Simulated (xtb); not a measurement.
# Calculation of the molecule and its ions of Ga$_{2}$H$_{6}$

Ga$_{2}$H$_{6}$, computed with GFN1-xTB (xtb 6.7.1).

The geometry was optimised with GFN1-xTB.

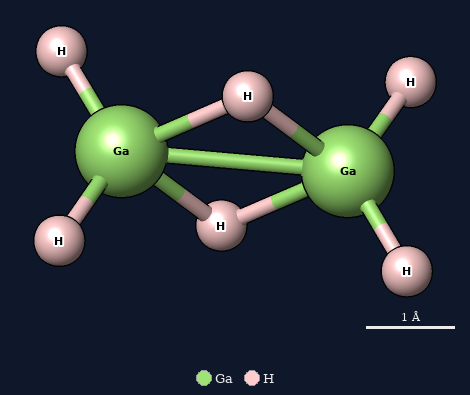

Figure 1. The input geometry (ball-and-stick view, seen at a tilt). Sticks mark near contacts. Bond lengths as drawn: Ga–Ga 2.59 Å and Ga–H 1.54 to 1.77 Å.

**The input (coord)**
```
$coord
      1.363059453693     -1.781766071126      0.989177139935  ga
      3.361047987998     -3.008084942441     -0.729226414232  h
      0.839019502073     -2.475049894467      3.762595892220  h
      1.520095694649      1.539729949084      0.678298295173  h
     -1.363210631783      1.781917249216     -0.988005509738  ga
     -3.367208495164      3.020179189638      0.714467653199  h
     -0.825621343849      2.461160407451     -3.762501405914  h
     -1.527238859400     -1.538085887355     -0.664805650643  h
$end
```

Command:
```bash
xtb --gfn1 --vipea --acc 100 -- coord | tee coord.out
```

**What the program printed**
```
* xtb version 6.7.1
   ID    Z sym.   atoms
    1   31 ga     1, 5
    2    1 h      2-4, 6-8

           -------------------------------------------------
          |                Calculation Setup                |
           -------------------------------------------------

          program call               : xtb --gfn1 --vipea --acc 100 -- coord
          coordinate file            : coord
          omp threads                :                     1

molecular fragmentation (1/2 indicates fragments):
11111112
# atoms in fragment 1/2:     7     1
 fragment masses (1/2) :      144.49        1.01
CMA distance (Bohr)    :   2.283
constraining FC (au)   :  0.0500
########################################################################
[WARNING] Please study the warnings concerning your input carefully
-1- prog_main_parseArguments: The use of '--gfn1' is discouraged, please use '--gfn 1' next time
########################################################################

           -------------------------------------------------
          |                 G F N 1 - x T B                 |
           -------------------------------------------------

      * Hamiltonian:
        H0-scaling (s, p, d)           1.850000    2.250000    2.000000
        zeta-weighting                 0.000000
      * Dispersion:
        s8                             2.400000
        a1                             0.630000
        a2                             5.000000
        s9                             0.000000
      * Repulsion:
        kExp                           1.500000
        rExp                           1.000000
      * Coulomb:
        alpha                          2.000000
        third order                    atomic
        anisotropic                    false
      * Halogen bond correction:
        rad-scale                      1.300000
        damping                        0.440000

          ...................................................
          :                      SETUP                      :
          :.................................................:
          :  # basis functions                  32          :
          :  # atomic orbitals                  30          :
          :  # shells                           18          :
          :  # electrons                        12          :
          :  # halogen bonds                     0          :
          :  max. iterations                   250          :
          :  Hamiltonian                  GFN1-xTB          :
          :  restarted?                      false          :
          :  GBSA solvation                  false          :
          :  PC potential                    false          :
          :  electronic temp.          300.0000000     K    :
          :  accuracy                  100.0000000          :
          :  -> integral cutoff          0.2000000E+02      :
          :  -> integral neglect         0.1000000E-05      :
          :  -> SCF convergence          0.1000000E-03 Eh   :
          :  -> wf. convergence          0.2000000E-02 e    :
          :  Broyden damping             0.4000000          :
          :  net charge                          0          :
          :  unpaired electrons                  0          :
          ...................................................

 iter      E             dE          RMSdq      gap      omega  full diag
   1     -5.9225287 -0.592253E+01  0.493E+00    7.38       0.0  T
   2     -5.9278100 -0.528123E-02  0.283E+00    7.14       1.0  T
   3     -5.9285452 -0.735194E-03  0.529E-01    6.78       1.0  T
   4     -5.9275447  0.100046E-02  0.798E-01    7.15       1.0  T
   5     -5.9293151 -0.177042E-02  0.282E-02    6.93       1.3  T
   6     -5.9293172 -0.209406E-05  0.400E-03    6.93       8.8  T
   7     -5.9293172  0.326272E-08  0.220E-03    6.93      16.1  T

   *** convergence criteria satisfied after 7 iterations ***

         #    Occupation            Energy/Eh            Energy/eV
      -------------------------------------------------------------
         1        2.0000           -0.5836810             -15.8828
         2        2.0000           -0.5474855             -14.8978
         3        2.0000           -0.4639868             -12.6257
         4        2.0000           -0.4625090             -12.5855
         5        2.0000           -0.4560485             -12.4097
         6        2.0000           -0.4540710             -12.3559 (HOMO)
         7                         -0.1995162              -5.4291 (LUMO)
         8                         -0.1774829              -4.8296
         9                         -0.1566379              -4.2623
        10                         -0.1492380              -4.0610
        11                         -0.1211666              -3.2971
       ...                                ...                  ...
        30                          1.2275845              33.4043
      -------------------------------------------------------------
                  HL-Gap            0.2545548 Eh            6.9268 eV
             Fermi-level           -0.3267936 Eh           -8.8925 eV

 SCC (total)                   0 d,  0 h,  0 min,  0.006 sec
 SCC setup                      ...        0 min,  0.000 sec (  1.361%)
 Dispersion                     ...        0 min,  0.000 sec (  0.493%)
 classical contributions        ...        0 min,  0.000 sec (  0.221%)
 integral evaluation            ...        0 min,  0.002 sec ( 26.657%)
 iterations                     ...        0 min,  0.001 sec ( 24.361%)
 molecular gradient             ...        0 min,  0.003 sec ( 45.225%)
 printout                       ...        0 min,  0.000 sec (  1.556%)

         :::::::::::::::::::::::::::::::::::::::::::::::::::::
         ::                     SUMMARY                     ::
         :::::::::::::::::::::::::::::::::::::::::::::::::::::
         :: total energy              -5.897325430414 Eh    ::
         :: gradient norm              0.000093570174 Eh/a0 ::
         :: HOMO-LUMO gap              6.926789789702 eV    ::
         ::.................................................::
         :: SCC energy                -5.929317212206 Eh    ::
         :: -> electrostatic           0.006544211930 Eh    ::
         :: repulsion energy           0.033758214669 Eh    ::
         :: dispersion energy         -0.001766432877 Eh    ::
         :: halogen bond corr.         0.000000000000 Eh    ::
         :: add. restraining           0.000000000000 Eh    ::
         :: total charge               0.000000000000 e     ::
         :::::::::::::::::::::::::::::::::::::::::::::::::::::

           -------------------------------------------------
          |        vertical delta SCC IP calculation        |
           -------------------------------------------------

 iter      E             dE          RMSdq      gap      omega  full diag
   1     -5.3805788 -0.538058E+01  0.128E+00    6.93       0.0  T
   2     -5.3818960 -0.131725E-02  0.787E-01    7.04       1.0  T
   3     -5.3805661  0.132997E-02  0.516E-01    6.98       1.0  T
   4     -5.3778923  0.267370E-02  0.680E-01    6.95       1.0  T
   5     -5.3820731 -0.418075E-02  0.124E-01    6.96       1.0  T
   6     -5.3816699  0.403186E-03  0.186E-01    6.96       1.0  T
   7     -5.3821818 -0.511938E-03  0.562E-02    6.97       1.0  T
   8     -5.3822164 -0.345050E-04  0.110E-02    6.97       3.2  T
   9     -5.3822169 -0.585119E-06  0.239E-03    6.97      14.8  T
     SCC iter.                  ...        0 min,  0.001 sec
     gradient                   ...        0 min,  0.003 sec
------------------------------------------------------------------------
empirical IP shift (eV):    4.8455
delta SCC IP (eV):   10.0419
------------------------------------------------------------------------
           -------------------------------------------------
          |        vertical delta SCC EA calculation        |
           -------------------------------------------------

 iter      E             dE          RMSdq      gap      omega  full diag
   1     -6.0342131 -0.603421E+01  0.257E+00    0.43       0.0  T
   2     -6.0363147 -0.210155E-02  0.165E+00    0.56       1.0  T
   3     -6.0433871 -0.707246E-02  0.102E+00    0.78       1.0  T
   4     -6.0436063 -0.219176E-03  0.887E-01    0.80       1.0  T
   5     -6.0437569 -0.150625E-03  0.111E-01    0.79       1.0  T
   6     -6.0437725 -0.156370E-04  0.639E-02    0.79       1.0  T
   7     -6.0437750 -0.250277E-05  0.504E-02    0.79       1.0  T
   8     -6.0437790 -0.394313E-05  0.156E-02    0.79       2.3  T
   9     -6.0437794 -0.444178E-06  0.290E-03    0.79      12.2  T
     SCC iter.                  ...        0 min,  0.001 sec
     gradient                   ...        0 min,  0.003 sec
------------------------------------------------------------------------
empirical EA shift (eV):    4.8455
delta SCC EA (eV):   -1.7308
------------------------------------------------------------------------
           -------------------------------------------------
          |                Property Printout                |
           -------------------------------------------------

    * Orbital Energies and Occupations

         #    Occupation            Energy/Eh            Energy/eV
      -------------------------------------------------------------
         1        2.0000           -0.4284773             -11.6595
         2        2.0000           -0.3957364             -10.7685
         3        2.0000           -0.3142925              -8.5523
         4        2.0000           -0.3032220              -8.2511
         5        2.0000           -0.3021896              -8.2230
         6        2.0000           -0.3015585              -8.2058
         7        1.0000           -0.0535246              -1.4565 (HOMO)
         8        0.0000           -0.0243764              -0.6633 (LUMO)
         9                         -0.0009907              -0.0270
        10                          0.0057987               0.1578
        11                          0.0335990               0.9143
        12                          0.0783123               2.1310
        13                          0.0849309               2.3111
        14                          0.0953901               2.5957
        15                          0.1013980               2.7592
        16                          0.1090514               2.9674
        17                          0.1111882               3.0256
        18                          0.1667054               4.5363
       ...                                ...                  ...
        30                          1.3699224              37.2775
      -------------------------------------------------------------
                  HL-Gap            0.0291481 Eh            0.7932 eV
             Fermi-level           -0.1082460 Eh           -2.9455 eV

  Mulliken/CM5 charges         n(s)   n(p)   n(d)
     1ga   -0.32847 -0.51264   1.184  1.761  0.383
     2h    -0.07549 -0.01661   1.075  0.000  0.000
     3h    -0.07544 -0.01655   1.075  0.000  0.000
     4h    -0.02062  0.04577   1.021  0.000  0.000
     5ga   -0.32830 -0.51247   1.184  1.761  0.383
     6h    -0.07561 -0.01672   1.076  0.000  0.000
     7h    -0.07542 -0.01653   1.075  0.000  0.000
     8h    -0.02065  0.04574   1.021  0.000  0.000

Wiberg/Mayer (AO) data.
largest (>0.10) Wiberg bond orders for each atom

 ---------------------------------------------------------------------------
     #   Z sym  total        # sym  WBO       # sym  WBO       # sym  WBO
 ---------------------------------------------------------------------------
     1  31 ga   3.772 --     5 ga   0.999     3 h    0.870     2 h    0.870
                             8 h    0.470     4 h    0.470
     2   1 h    0.992 --     1 ga   0.870
     3   1 h    0.992 --     1 ga   0.870
     4   1 h    1.000 --     5 ga   0.470     1 ga   0.470
     5  31 ga   3.772 --     1 ga   0.999     6 h    0.870     7 h    0.870
                             4 h    0.470     8 h    0.470
     6   1 h    0.992 --     5 ga   0.870
     7   1 h    0.992 --     5 ga   0.870
     8   1 h    1.000 --     1 ga   0.470     5 ga   0.470
 ---------------------------------------------------------------------------

Topologies differ in total number of bonds
Writing topology from bond orders to xtbtopo.mol

 dipole moment from electron density (au)
     X       Y       Z
  -0.0018  -0.0008   0.0016  total (Debye):    0.006

           -------------------------------------------------
          | TOTAL ENERGY               -6.011787655104 Eh   |
          | GRADIENT NORM               0.009539761338 Eh/α |
          | HOMO-LUMO GAP               0.793161271571 eV   |
           -------------------------------------------------

------------------------------------------------------------------------
------------------------------------------------------------------------
 total:
 *  cpu-time:     0 d,  0 h,  0 min,  0.023 sec
 * ratio c/w:     0.996 speedup
 SCF:
 *  cpu-time:     0 d,  0 h,  0 min,  0.017 sec
 * ratio c/w:     1.000 speedup
```

**Standard error**
```
normal termination of xtb
```

**Results in brief**

```tsv
quantity	value
outcome	converged
electrons treated	12
total energy	−5.897325 hartree
dispersion energy	−0.001766 hartree
basis functions	32
hardware	1 thread of Intel Xeon @ 2.70GHz, 189 GiB of memory available, shared host
peak memory	0.072 GiB
```

**Notes**

Settings chosen away from the usual ones: method = gfn1-xtb; task = vipea; x = {"accuracy": 100}; geo = {"prev": "A"}. These settings are looser than, or depart from, a standard set-up, so the numbers are not reference values for this system.
